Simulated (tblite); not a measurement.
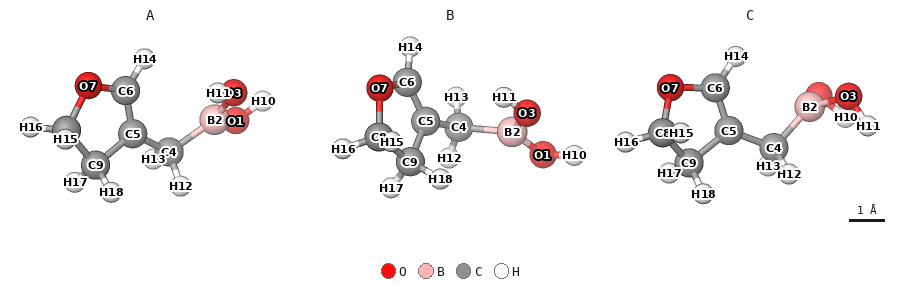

3 geometries from one relaxation of C5H9BO3, in shuffled order. The picture is a ball-and-stick view, seen at a tilt.

Level of theory: GFN2-xTB geometry optimisation, gas phase (tblite). 

### Order the frames from highest to lowest energy.

C, A, B. They are steps 0, 138, 214, at +2.190 eV, +0.061 eV relative to the last. The energy falls by 2.190 eV in 214 geometry steps. H12 moves most after the best rigid fit: 2.47 Å. By element the largest moves are H 2.47 Å, O 1.91 Å, C 1.13 Å, B 0.73 Å. Near-neighbour distances that change, for instance: B2–O3 1.474 → 1.359 Å, O1–B2 1.459 → 1.346 Å, O1–H10 1.015 → 0.958 Å, C8–C9 1.503 → 1.539 Å. Bond angles that change, for instance: B2–O1–H10 102.9° → 114.3°, O7–C6–H14 123.5° → 114.7°, B2–O3–H11 107.4° → 115.4°. Among other motions, torsion angles change about C4–C5 by about 100°, O1–B2 by about 80°, O7–C8 by about 40°. The run took 2.4 s on 1 thread of Arm Neoverse N1, on a shared host.
